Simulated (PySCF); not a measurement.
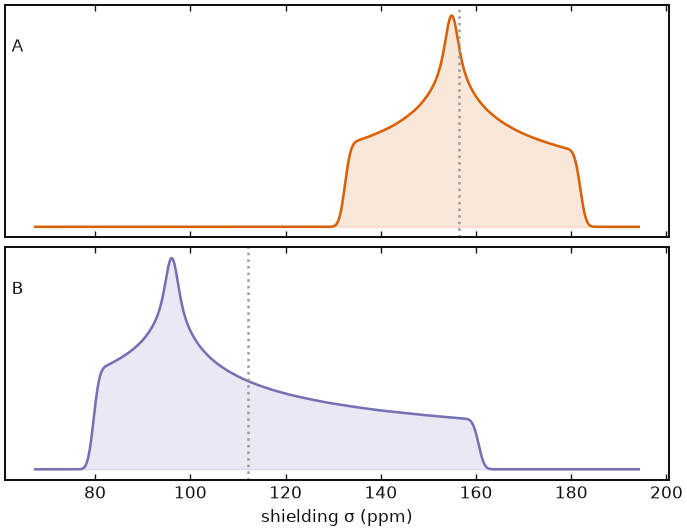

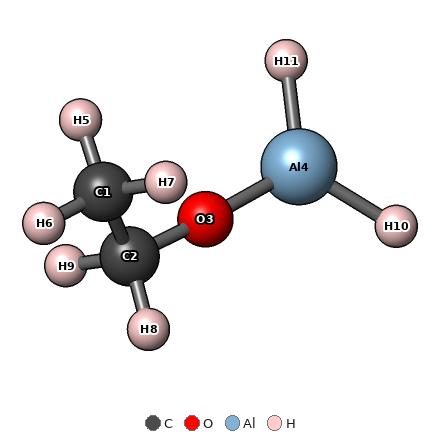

Static powder patterns (¹³C) from GIAO shielding tensors of C₂H₇AlO, SMILES CC[O][AlH2], singlet, LDA/pcSseg-2, PySCF 2.14.0, at a PBE0-D3(BJ)/def2-SVP geometry (no frequency check); absolute shielding, one fixed geometry of the isolated molecule without any motion, no dipolar terms. The dotted line is the isotropic value; skew is 3(σiso − σ22)/span.

The panels belong to C1 and C2. Which is which?

panel A: C1, σ11, σ22, σ33 = 132, 155, 182 ppm, isotropic 156, span 49 ppm, skew 0.09; panel B: C2, σ11, σ22, σ33 = 80, 96, 161 ppm, isotropic 112, span 81 ppm, skew 0.59.

Caveats: one conformer of a flexible molecule.

The LDA/pcSseg-2 NMR shielding run behind this (11 atoms in its input) took 31 s on one thread of Arm Neoverse V1, with a peak memory of 0.73 GiB. The host was shared, so the time is rough.
